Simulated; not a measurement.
**Be2Al: which structure is lowest**

2 trial structures of Be2Al are relaxed, then compared.

Program: an electronic-structure code. Level of theory: DFT PBE, scalar-relativistic, plane waves, PAW. These are calculated values, not measurements.

1 further run of the same task is left out (it didn't finish).

## (1) Starting point

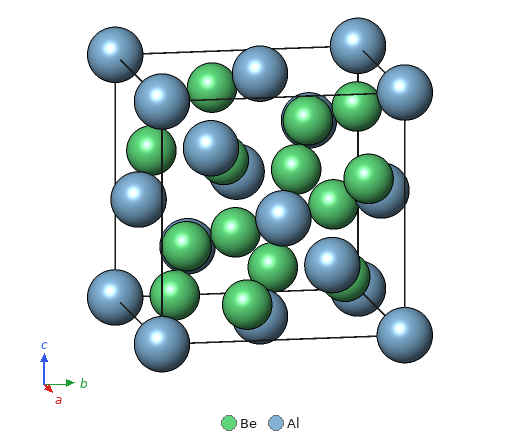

Start, viewed slightly off an axis; beryllium green, aluminium light blue. Atoms on the faces are drawn again on the opposite ones. The cell drawn here is the conventional one.

Coordinates:

```
Be Al
1.0
     0.00000    3.12316    3.12316
     3.12316    0.00000    3.12316
     3.12316    3.12316    0.00000
Be Al
4 2
Direct
  0.62500 0.62500 0.62500
  0.12500 0.62500 0.62500
  0.62500 0.62500 0.12500
  0.62500 0.12500 0.62500
  0.00000 0.00000 0.00000
  0.25000 0.25000 0.25000
```

This is candidate A: cubic Laves (C15) type (Fd-3m, No. 227).

## (2) Probe: one point at the start (candidate A)

Contents of input.yaml:

```yaml
crystal:
  lattice:
    - [0.0, 3.1231645766, 3.1231645766]
    - [3.1231645766, 0.0, 3.1231645766]
    - [3.1231645766, 3.1231645766, 0.0]
  atoms:
    - { symbol: Be, position: [0.625, 0.625, 0.625] }
    - { symbol: Be, position: [0.125, 0.625, 0.625] }
    - { symbol: Be, position: [0.625, 0.625, 0.125] }
    - { symbol: Be, position: [0.625, 0.125, 0.625] }
    - { symbol: Al, position: [0.0, 0.0, 0.0] }
    - { symbol: Al, position: [0.25, 0.25, 0.25] }
basis:
  ecutwfc: 420
kpoints:
  mp_grid: { grid: [6, 6, 6] }
hamiltonian:
  xc: pbe
scf:
  occupations: { method: gaussian, width: 0.1 }
  lower_state_search: "off"
output:
  forces: true
  stress: true
  eigenvalues: true
```

Launch:

```bash
dft run input.yaml --threads 1 --pin off --max-ram 2560MiB --backend cpu --events-out ev --progress --plain --runs-dir out
```

Log (excerpt; [...] marks lines left out):

```text
[...]
SCF converged after 6 iterations
Free energy (F): -1445.475209 eV
[...]
E sigma→0 (E₀):  -1445.472562 eV
Entropy (-TS):   -0.005295 eV (-0.883 meV/atom)
Fermi energy:    8.953034 eV
[...]
--- Forces (eV/Å), atoms counted from 1 ---
  atom   1  Be     0.00000000    -0.00000000    -0.00000000
  atom   2  Be     0.00000000    -0.00000000     0.00000000
  atom   3  Be     0.00000000    -0.00000000    -0.00000000
  atom   4  Be     0.00000000    -0.00000000    -0.00000000
  atom   5  Al    -0.00000000     0.00000000     0.00000000
  atom   6  Al     0.00000000     0.00000000     0.00000000
[...]
--- Stress (GPa, compression-positive) ---
        2.943122       0.000000      -0.000000
        0.000000       2.943122       0.000000
       -0.000000      -0.000000       2.943122
  P = ⅓ Tr σ = 2.9431 GPa (29.431 kbar)
--- Band table (eV; the first three rows and the last of 16) ---
  k-point 0: bands = ["-3.0141", "4.7709", "5.4909", "5.4909", "5.4909", "7.8416", "7.8416", "7.8416", "8.6950", "8.6950", "9.3624", "12.4636", "12.4636"]
[...]
```

It took 1.1 s on 1 thread of Arm Neoverse V1, shared host; peak memory 0.29 GiB.

From the probe: pressure 2.9 GPa, largest force 0.00 eV/Å, gap on this mesh none (metal). The gap decides the next run's mesh: 10×10×10 points.

## (3) The relaxation (candidate A)

Changes to input.yaml since step 2:

```diff
@@ -15,3 +15,3 @@
 kpoints:
-  mp_grid: { grid: [6, 6, 6] }
+  mp_grid: { grid: [10, 10, 10] }
 hamiltonian:
@@ -20,3 +20,2 @@
   occupations: { method: gaussian, width: 0.1 }
-  lower_state_search: "off"
 output:
@@ -25 +24,6 @@
   eigenvalues: true
+relax:
+  adjacent_minimum: "off"
+  f_tol: 0.01
+  max_steps: 80
+  cell: { stress_tol: 0.05 }
```

Launch:

```bash
dft run input.yaml --threads 1 --pin off --max-ram 2560MiB --backend cpu --events-out ev --progress --plain --runs-dir out
```

Log:

```text
Warning: RAYON_NUM_THREADS=1 ignored (pool sized by the plan → 1); use --threads N
Engine: dft, aarch64-unknown-linux-gnu
Pseudopotentials: kind: paw
Pseudopotential: Be, paw, valence charge 2, recommended cutoff 420 eV (normal), Be.paw
Pseudopotential: Al, paw, valence charge 3, recommended cutoff 420 eV (normal), Al.paw
Functional definition: PBE
  parameter kappa = 0.804
  parameter beta = 0.06672455060314922
  exchange = pbe_x(kappa = kappa, mu = beta*pi^2/3)
  correlation = pbe_c(beta = beta)
Crystal: 6 atoms, lattice volume = 60.928 Å³
Basis set: ecut = 420 eV, 1243 PW (Γ), exchange–correlation on 60×60×60 points (8 copies of the dense FFT grid, shifted against one another)
Bands: 13, of which v1, the nominal top of the filled ones, is band 7 counted from 1 (6 counted from 0)
Symmetry: 48 space group operations
Space group: Fd-3m (ITA 227), of the structure as read, at distance tolerance 3.9e-5 Å
k-points: 47 of 1000
Non-local potential: Be, projectors of the file, l = 0: 2, l = 1: 2, l = 2: 1
Non-local potential: Al, projectors of the file, l = 0: 2, l = 1: 2, l = 2: 1
PAW form: soft (Blöchl's): semilocal exchange-correlation on the pseudo side does not see the compensation charge
PAW one-centre angular grid: Be, 110 points (default); XC on 64 Gauss nodes
PAW one-centre angular grid: Al, 110 points (default); XC on 64 Gauss nodes
Initial density: superposition of atomic densities (neutral atoms: chi_scale 0, normalization atom), corrected by the library's trained network
Initial wavefunctions: pseudopotential atomic-orbital guess
Functional: x = pbe(κ = 0.804, μ = 0.2195149727645171), c = pbe(β = 0.06672455060314922)
SCF iter   1: F=—  HF=-1445.494236 eV  |F-HF|=—  |Δ(HF+E_count)|=         —  Δρ=2.36e-3  dr2=5.88e-3  ethr=1.77e-3  ⟨swp⟩=6.1  Hψ=4403  notcnv=0  defer=1
preconditioner: auto → Kerker (q_TF=auto, 2.135 Å⁻¹)  [metal: Δε(μ)=0.020 eV  Ē_g=8.420 eV  σ=0.100 eV  W_gap=0.11  n_scr=14 (ndim 8)  ℏωp=17.8 eV  f_vac=0.000  D(μ)=2.08/eV (n_scr^D=14)]
SCF iter   2: F=—  HF=-1445.492866 eV  |F-HF|=—  |Δ(HF+E_count)|=   1.37e-3  Δρ=1.35e-3  dr2=1.97e-3  ethr=4.20e-5  ⟨swp⟩=1.0  Hψ=987  notcnv=0  defer=1
SCF iter   3: F=—  HF=-1445.492328 eV  |F-HF|=—  |Δ(HF+E_count)|=   5.38e-4  Δρ=7.65e-5  dr2=3.09e-6  ethr=1.41e-5  ⟨swp⟩=2.4  Hψ=856  notcnv=0  defer=1
SCF iter   4: F=—  HF=-1445.492338 eV  |F-HF|=—  |Δ(HF+E_count)|=   1.02e-5  Δρ=2.68e-5  dr2=8.74e-7  ethr=2.21e-8  ⟨swp⟩=2.0  Hψ=871  notcnv=0  defer=1
iter 5 did not close the SCF: its close was put off for the readings that it lacked (scf_convergence_deferred on its scf_iter line)
SCF iter   5: F=-1445.492338 eV  HF=-1445.492338 eV  |F-HF|=4.14e-9  |Δ(HF+E_count)|=   3.15e-7  Δρ=3.68e-6  dr2=7.20e-9  ethr=6.25e-9  ⟨swp⟩=2.7  Hψ=905  notcnv=0  defer=1
SCF iter   6: F=-1445.492338 eV  HF=-1445.492338 eV  |F-HF|=6.34e-11  |Δ(HF+E_count)|=   3.45e-9  Δρ=4.78e-7  dr2=1.25e-10  ethr=5.14e-11  ⟨swp⟩=4.1  Hψ=2723  notcnv=0
SCF 1 converged in 6 iterations: F = -1445.492338 eV  dr2 = 1.25e-10
relax step   1: F+E_penalty+E_count = -1445.49233806 eV  Δ(F+E_penalty+E_count) = +0.000e0 eV  max|allowed force component| = 6.168e-18 eV/Å  Δτ_max = 0.0000 Å  P = +3.886 GPa  Ω = 60.928 Å³  (6 SCF iters, dr2 threshold 1.00e-7 eV, accepted)
Crystal: 6 atoms, lattice volume = 62.493 Å³
Initial density: handed on by an earlier stage of this run
Initial wavefunctions: those handed on with the density
iter 1 solved again at ethr=3.35e-5 eV; its pass at ethr=3.10e-3 eV (dr2=4.69e-3 eV) is discarded
SCF iter   1: F=—  HF=-1445.517103 eV  |F-HF|=—  |Δ(HF+E_count)|=         —  Δρ=1.71e-3  dr2=5.06e-3  ethr=3.35e-5  ⟨swp⟩=1.1  Hψ=3934  notcnv=0
preconditioner: auto → Kerker (q_TF=auto, 2.126 Å⁻¹)  [metal: Δε(μ)=0.033 eV  Ē_g=8.278 eV  σ=0.100 eV  W_gap=0.18  n_scr=14 (ndim 8)  ℏωp=17.6 eV  f_vac=0.000  D(μ)=1.82/eV (n_scr^D=14)]
SCF iter   2: F=—  HF=-1445.515662 eV  |F-HF|=—  |Δ(HF+E_count)|=   1.44e-3  Δρ=9.88e-4  dr2=1.70e-3  ethr=3.35e-5  ⟨swp⟩=1.0  Hψ=611  notcnv=0
SCF iter   3: F=—  HF=-1445.514973 eV  |F-HF|=—  |Δ(HF+E_count)|=   6.89e-4  Δρ=1.11e-4  dr2=5.86e-6  ethr=1.22e-5  ⟨swp⟩=2.4  Hψ=901  notcnv=0
SCF iter   4: F=—  HF=-1445.514985 eV  |F-HF|=—  |Δ(HF+E_count)|=   1.22e-5  Δρ=2.17e-5  dr2=6.25e-7  ethr=4.29e-9  ⟨swp⟩=6.2  Hψ=3403  notcnv=0
SCF iter   5: F=-1445.514985 eV  HF=-1445.514985 eV  |F-HF|=4.97e-9  |Δ(HF+E_count)|=   2.90e-7  Δρ=3.79e-6  dr2=9.67e-9  ethr=4.29e-9  ⟨swp⟩=4.8  Hψ=2447  notcnv=0
SCF 2 converged in 5 iterations: F = -1445.514985 eV  dr2 = 9.67e-9
relax step   2: F+E_penalty+E_count = -1445.51498478 eV  Δ(F+E_penalty+E_count) = -2.265e-2 eV  max|allowed force component| = 2.313e-17 eV/Å  Δτ_max = 0.0000 Å  P = +0.941 GPa  Ω = 62.493 Å³  energy of the carried Pulay correction = -6.555e-4 eV  (5 SCF iters, dr2 threshold 6.00e-7 eV, accepted)
Crystal: 6 atoms, lattice volume = 63.010 Å³
iter 1 solved again at ethr=3.38e-6 eV; its pass at ethr=3.10e-3 eV (dr2=4.73e-4 eV) is discarded
SCF iter   1: F=—  HF=-1445.516544 eV  |F-HF|=—  |Δ(HF+E_count)|=         —  Δρ=5.37e-4  dr2=5.06e-4  ethr=3.38e-6  ⟨swp⟩=1.0  Hψ=3757  notcnv=0
preconditioner: auto → Kerker (q_TF=auto, 2.123 Å⁻¹)  [metal: Δε(μ)=0.028 eV  Ē_g=8.232 eV  σ=0.100 eV  W_gap=0.16  n_scr=14 (ndim 8)  ℏωp=17.5 eV  f_vac=0.000  D(μ)=1.84/eV (n_scr^D=14)]
SCF iter   2: F=—  HF=-1445.516414 eV  |F-HF|=—  |Δ(HF+E_count)|=   1.29e-4  Δρ=3.09e-4  dr2=1.70e-4  ethr=3.38e-6  ⟨swp⟩=1.0  Hψ=611  notcnv=0
SCF iter   3: F=-1445.516345 eV  HF=-1445.516345 eV  |F-HF|=5.25e-7  |Δ(HF+E_count)|=   6.89e-5  Δρ=3.45e-5  dr2=5.59e-7  ethr=4.29e-9  ⟨swp⟩=4.9  Hψ=3772  notcnv=0
SCF 3 converged in 3 iterations: F = -1445.516345 eV  dr2 = 5.59e-7
relax step   3: F+E_penalty+E_count = -1445.51634494 eV  Δ(F+E_penalty+E_count) = -1.360e-3 eV  max|allowed force component| = 2.390e-17 eV/Å  Δτ_max = 0.0000 Å  P = +0.038 GPa  Ω = 63.010 Å³  energy of the carried Pulay correction = -8.685e-4 eV  (3 SCF iters, dr2 threshold 6.00e-7 eV, accepted)
Initial wavefunctions: pseudopotential atomic-orbital guess (no wavefunctions were taken with the density)
iter 1 solved again at ethr=4.65e-8 eV; its pass at ethr=3.10e-3 eV (dr2=6.52e-6 eV) is discarded
SCF iter   1: F=—  HF=-1445.517371 eV  |F-HF|=—  |Δ(HF+E_count)|=         —  Δρ=4.84e-5  dr2=6.60e-7  ethr=4.65e-8  ⟨swp⟩=3.1  Hψ=5883  notcnv=0
preconditioner: auto → Kerker (q_TF=auto, 2.123 Å⁻¹)  [metal: Δε(μ)=0.029 eV  Ē_g=8.232 eV  σ=0.100 eV  W_gap=0.16  n_scr=14 (ndim 8)  ℏωp=17.5 eV  f_vac=0.000  D(μ)=1.86/eV (n_scr^D=14)]
SCF iter   2: F=—  HF=-1445.517387 eV  |F-HF|=—  |Δ(HF+E_count)|=   1.55e-5  Δρ=2.78e-5  dr2=2.42e-7  ethr=4.72e-9  ⟨swp⟩=1.0  Hψ=611  notcnv=0
SCF iter   3: F=—  HF=-1445.517387 eV  |F-HF|=—  |Δ(HF+E_count)|=   1.76e-8  Δρ=2.14e-6  dr2=1.95e-9  ethr=1.73e-9  ⟨swp⟩=2.0  Hψ=947  notcnv=0
SCF iter   4: F=-1445.517387 eV  HF=-1445.517387 eV  |F-HF|=1.59e-12  |Δ(HF+E_count)|=  8.46e-10  Δρ=2.33e-7  dr2=2.64e-11  ethr=1.00e-12  ⟨swp⟩=2.4  Hψ=2139  notcnv=0
SCF 4 converged in 4 iterations: F = -1445.517387 eV  dr2 = 2.64e-11
relax step   4: F+E_penalty+E_count = -1445.51738681 eV  Δ(F+E_penalty+E_count) = -1.042e-3 eV  max|allowed force component| = 1.850e-17 eV/Å  Δτ_max = 0.0000 Å  P = +0.064 GPa  Ω = 63.010 Å³  stress off target by 6.37e-2 GPa  SCF on the basis re-selected at this cell (its energy is not comparable with the rows above)  (4 SCF iters)
basis re-selected at this cell: Δ(F+E_penalty+E_count) = -1.042e-3 eV, ΔP = +0.025 GPa vs the last step (what re-selecting the basis moved, of the pressure what is left beyond the Pulay correction that the steps carried, after the strain that the cell walked since its last selection, with what the two solves' SCF thresholds leave and, on support functions, any second-order correction that the steps lacked; it is no measure of the basis error at this ecutwfc). This SCF's stress stands 6.37e-2 GPa from its target on what of the cell is left free (relax.cell.stress_tol is 5.00e-2 GPa) and its largest allowed force component is 1.85e-17 eV/Å (relax.f_tol is 1.00e-2 eV/Å): not within both, so this SCF does not close the relaxation
Crystal: 6 atoms, lattice volume = 63.047 Å³
iter 1 solved again at ethr=1.70e-8 eV; its pass at ethr=3.10e-3 eV (dr2=2.38e-6 eV) is discarded
SCF iter   1: F=—  HF=-1445.517365 eV  |F-HF|=—  |Δ(HF+E_count)|=         —  Δρ=3.81e-5  dr2=2.54e-6  ethr=1.70e-8  ⟨swp⟩=1.0  Hψ=3761  notcnv=0
preconditioner: auto → Kerker (q_TF=auto, 2.123 Å⁻¹)  [metal: Δε(μ)=0.029 eV  Ē_g=8.229 eV  σ=0.100 eV  W_gap=0.16  n_scr=14 (ndim 8)  ℏωp=17.5 eV  f_vac=0.000  D(μ)=1.86/eV (n_scr^D=14)]
SCF iter   2: F=—  HF=-1445.517380 eV  |F-HF|=—  |Δ(HF+E_count)|=   1.49e-5  Δρ=2.16e-5  dr2=8.29e-7  ethr=1.70e-8  ⟨swp⟩=1.0  Hψ=611  notcnv=0
SCF iter   3: F=-1445.517379 eV  HF=-1445.517379 eV  |F-HF|=2.43e-9  |Δ(HF+E_count)|=   3.36e-7  Δρ=2.33e-6  dr2=2.52e-9  ethr=7.24e-11  ⟨swp⟩=3.1  Hψ=2336  notcnv=0
SCF 5 converged in 3 iterations: F = -1445.517379 eV  dr2 = 2.52e-9
relax step   5: F+E_penalty+E_count = -1445.51737923 eV  Δ(F+E_penalty+E_count) = +7.585e-6 eV  max|allowed force component| = 1.773e-17 eV/Å  Δτ_max = 0.0000 Å  P = +0.001 GPa  Ω = 63.047 Å³  energy of the carried Pulay correction = -1.502e-5 eV  (3 SCF iters, dr2 threshold 1.01e-8 eV, accepted)
iter 1 solved again at ethr=4.77e-8 eV; its pass at ethr=3.10e-3 eV (dr2=6.68e-6 eV) is discarded
SCF iter   1: F=—  HF=-1445.517382 eV  |F-HF|=—  |Δ(HF+E_count)|=         —  Δρ=2.42e-6  dr2=2.91e-9  ethr=4.77e-8  ⟨swp⟩=3.0  Hψ=5855  notcnv=0
SCF iter   2: F=—  HF=-1445.517397 eV  |F-HF|=—  |Δ(HF+E_count)|=   1.55e-5  Δρ=1.55e-6  dr2=1.07e-9  ethr=2.08e-11  ⟨swp⟩=2.0  Hψ=953  notcnv=0
SCF iter   3: F=—  HF=-1445.517397 eV  |F-HF|=—  |Δ(HF+E_count)|=  6.47e-10  Δρ=2.66e-7  dr2=7.17e-11  ethr=7.65e-12  ⟨swp⟩=2.0  Hψ=939  notcnv=0
SCF iter   4: F=-1445.517397 eV  HF=-1445.517397 eV  |F-HF|=1.11e-11  |Δ(HF+E_count)|=  2.59e-11  Δρ=1.18e-7  dr2=1.48e-11  ethr=1.00e-12  ⟨swp⟩=3.4  Hψ=1725  notcnv=0
SCF 6 converged in 4 iterations: F = -1445.517397 eV  dr2 = 1.48e-11
relax step   6: F+E_penalty+E_count = -1445.51739724 eV  Δ(F+E_penalty+E_count) = -1.802e-5 eV  max|allowed force component| = 2.544e-17 eV/Å  Δτ_max = 0.0000 Å  P = +0.001 GPa  Ω = 63.047 Å³  stress off target by 1.23e-3 GPa  SCF on the basis re-selected at this cell (its energy is not comparable with the rows above)  (4 SCF iters)
basis re-selected at this cell: Δ(F+E_penalty+E_count) = -1.802e-5 eV, ΔP = +0.000 GPa vs the last step (what re-selecting the basis moved, of the pressure what is left beyond the Pulay correction that the steps carried, after the strain that the cell walked since its last selection, with what the two solves' SCF thresholds leave and, on support functions, any second-order correction that the steps lacked; it is no measure of the basis error at this ecutwfc). This SCF's stress stands 1.23e-3 GPa from its target on what of the cell is left free (relax.cell.stress_tol is 5.00e-2 GPa) and its largest allowed force component is 2.54e-17 eV/Å (relax.f_tol is 1.00e-2 eV/Å): within both
SCF converged after 4 iterations
Free energy (F): -1445.517397 eV
Harris-Foulkes:  -1445.517397 eV  (|F-HF|=1.11e-11)
Internal energy: -1445.508088 eV  (E = F + TS)
E sigma→0 (E₀):  -1445.512742 eV
Entropy (-TS):   -0.009310 eV (-1.552 meV/atom)
Fermi energy:    8.501245 eV
--- Per-component energies (eV) ---
  E_band       = 49.998737
  E_kinetic    = 129.884748
  E_local      = 34.758102  (includes V_loc(G=0)·N_el)
  E_nonlocal   = 37.855032
  E_hartree    = 1.076363
  E_xc         = -158.894076
  E_vxc        = -141.609787  (∫ρ·V_xc dr)
  E_paw        = -1173.003373  (= ΣΔE_a)
  E_vpaw       = -13.042081  (= ΣTr[D̂ρ^β])
  E_aug_tail   = -0.000009  (compensation charges beyond the density's cutoff)
  E_ewald      = -317.184875
  E_smearing   = -0.009310  (= −TS)
  E_closure    = 0.000000  (closes the sum)
  Σ components = -1445.517397   (vs F -1445.517397, Δ=0.00e0)
--- Forces (eV/Å), atoms counted from 1 ---
  atom   1  Be    -0.00000000     0.00000000    -0.00000000
  atom   2  Be    -0.00000000     0.00000000    -0.00000000
  atom   3  Be    -0.00000000     0.00000000     0.00000000
  atom   4  Be    -0.00000000     0.00000000     0.00000000
  atom   5  Al     0.00000000     0.00000000     0.00000000
  atom   6  Al    -0.00000000    -0.00000000     0.00000000
  max |Σ_I F_I| component: 1.21e-17 eV/Å
--- Stress (GPa, compression-positive) ---
        0.001230      -0.000000      -0.000000
       -0.000000       0.001230      -0.000000
       -0.000000       0.000000       0.001230
  P = ⅓ Tr σ = 0.0012 GPa (0.012 kbar)
--- Band table (eV; the first three rows and the last of 47) ---
  k-point 0: bands = ["-3.1400", "4.4819", "5.2365", "5.2365", "5.2365", "7.5323", "7.5323", "7.5323", "8.3865", "8.3865", "8.8625", "11.8903", "11.9631"]
  k-point 1: bands = ["-3.0434", "4.1573", "4.7361", "5.1791", "5.1791", "7.4325", "7.4325", "7.8614", "8.4734", "8.4734", "9.3299", "11.3861", "12.3643"]
  k-point 2: bands = ["-2.7543", "2.9000", "4.5865", "5.0599", "5.0599", "7.0633", "7.0633", "7.8669", "8.9340", "8.9340", "10.2249", "11.9827", "13.3538"]
  k-point 46: bands = ["0.5123", "0.5123", "1.3134", "1.3134", "5.9019", "5.9019", "8.5745", "8.5745", "12.6677", "12.6677", "13.9533", "13.9533", "14.2873"]
--- Relaxed structure (4 steps of the walk, 4 accepted, 2 SCFs on fresh bases) ---
  F+E_penalty+E_count = -1445.51739724 eV   max|allowed force component| = 2.544e-17 eV/Å   (the final SCF, on the basis selected at the relaxed cell)
  cell:  # Å, volume = 63.0467 Å³
    - [-4.283297043162849e-34, 3.1589597363513944, 3.1589597363513944]
    - [3.1589597363513944, -2.882069878096575e-34, 3.1589597363513944]
    - [3.1589597363513944, 3.1589597363513944, -1.9107645123358464e-34]
  atoms:
    - { symbol: Be, position: [0.6250000000000001, 0.6250000000000001, 0.6250000000000001] }
    - { symbol: Be, position: [0.125, 0.6250000000000001, 0.6250000000000002] }
    - { symbol: Be, position: [0.6250000000000001, 0.6250000000000001, 0.125] }
    - { symbol: Be, position: [0.6250000000000001, 0.125, 0.6250000000000002] }
    - { symbol: Al, position: [7.80026765002857e-34, -5.119242953951619e-34, -2.7564510984093062e-34] }
    - { symbol: Al, position: [0.25, 0.25, 0.25] }
```

Run time: 15 s. Hardware: 1 thread of Arm Neoverse V1, shared host; peak memory 0.33 GiB.

Relaxation path:

```
step  energy from step 1 (eV/cell)  largest force component (eV/Å)  pressure (GPa)  volume (Å³)
   1                        0.0000                          0.0000            3.89        60.93
   2                       -0.0226                          0.0000            0.94        62.49
   3                       -0.0240                          0.0000            0.04        63.01
   4                       -0.0250                          0.0000            0.06        63.01
   5                       -0.0250                          0.0000            0.00        63.05
   6                       -0.0251                          0.0000            0.00        63.05
```

Step 1 is the start. Steps 4, 6 each repeat the geometry before them on a plane-wave basis chosen anew, so the energy can jump there without any move.

Lengths and angles in the start's conventional setting:

|  | before | after | change |
| --- | --- | --- | --- |
| a (Å) | 6.246 | 6.318 | +1.1 % |
| b (Å) | 6.246 | 6.318 | +1.1 % |
| c (Å) | 6.246 | 6.318 | +1.1 % |
| volume (Å³/atom) | 10.15 | 10.51 | +3.5 % |
| shortest distance (Å) | 2.208 | 2.234 | +1.1 % |
| space group (0.01 Å) | Fd-3m | Fd-3m | same |

Forces and stress were held to the start's 48 operations: a distortion of lower symmetry was not tested.

## (4) Candidate B: VNi2 type (Immm, No. 71)

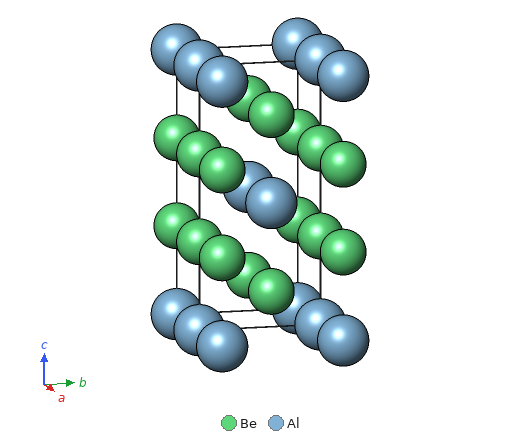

The start of candidate B, seen slightly off an axis (beryllium green, aluminium light blue); 2×1×1 cells, with atoms on the faces drawn twice.

```cif
data_structure
_symmetry_space_group_name_H-M 'P 1'
_symmetry_Int_Tables_number 1
_cell_length_a 4.2314
_cell_length_b 4.2314
_cell_length_c 4.2314
_cell_angle_alpha 146.209
_cell_angle_beta 132.460
_cell_angle_gamma 59.592
_cell_volume 30.81
loop_
_atom_site_label
_atom_site_type_symbol
_atom_site_fract_x
_atom_site_fract_y
_atom_site_fract_z
_atom_site_occupancy
Be1 Be 0.33400 0.33400 0.00000 1
Be2 Be 0.66600 0.66600 0.00000 1
Al1 Al 0.00000 0.00000 0.00000 1
```

## (5) Quick check of gap, pressure and forces (candidate B)

Contents of input.yaml:

```yaml
crystal:
  lattice:
    - [-1.2297734154, 1.705535698, 3.6720197995]
    - [1.2297734154, -1.705535698, 3.6720197995]
    - [1.2297734154, 1.705535698, -3.6720197995]
  atoms:
    - { symbol: Be, position: [0.334, 0.334, 0.0] }
    - { symbol: Be, position: [0.666, 0.666, 0.0] }
    - { symbol: Al, position: [0.0, 0.0, 0.0] }
basis:
  ecutwfc: 420
kpoints:
  mp_grid: { grid: [8, 8, 8] }
hamiltonian:
  xc: pbe
scf:
  occupations: { method: gaussian, width: 0.1 }
  lower_state_search: "off"
output:
  forces: true
  stress: true
  eigenvalues: true
```

Launch:

```bash
dft run input.yaml --threads 1 --pin off --max-ram 2560MiB --backend cpu --events-out ev --progress --plain --runs-dir out
```

Log (excerpt; [...] marks lines left out):

```text
[...]
SCF converged after 6 iterations
Free energy (F): -721.993008 eV
[...]
E sigma→0 (E₀):  -721.988765 eV
Entropy (-TS):   -0.008487 eV (-2.829 meV/atom)
Fermi energy:    8.526600 eV
[...]
--- Forces (eV/Å), atoms counted from 1 ---
  atom   1  Be     0.00000000    -0.00000000    -0.46990950
  atom   2  Be    -0.00000000     0.00000000     0.46990950
  atom   3  Al    -0.00000000    -0.00000000     0.00000000
[...]
--- Stress (GPa, compression-positive) ---
       14.712684       0.000000       0.000000
        0.000000      12.340830      -0.000000
        0.000000      -0.000000       8.816726
  P = ⅓ Tr σ = 11.9567 GPa (119.567 kbar)
--- Band table (eV; the first three rows and the last of 95) ---
  k-point 0: bands = ["-3.1205", "5.9102", "6.4921", "8.5694", "9.1365", "12.1130", "14.0201", "17.9170"]
[...]
```

Run time: 1.7 s. Hardware: 1 thread of Arm Neoverse V1, shared host; peak memory 0.29 GiB.

The probe gives pressure 12.0 GPa, largest force 0.47 eV/Å, gap on this mesh none (metal). With stress or forces this large, a rough relaxation on a coarse mesh goes ahead of the careful one.

(Part 1 of 3 ends here.)
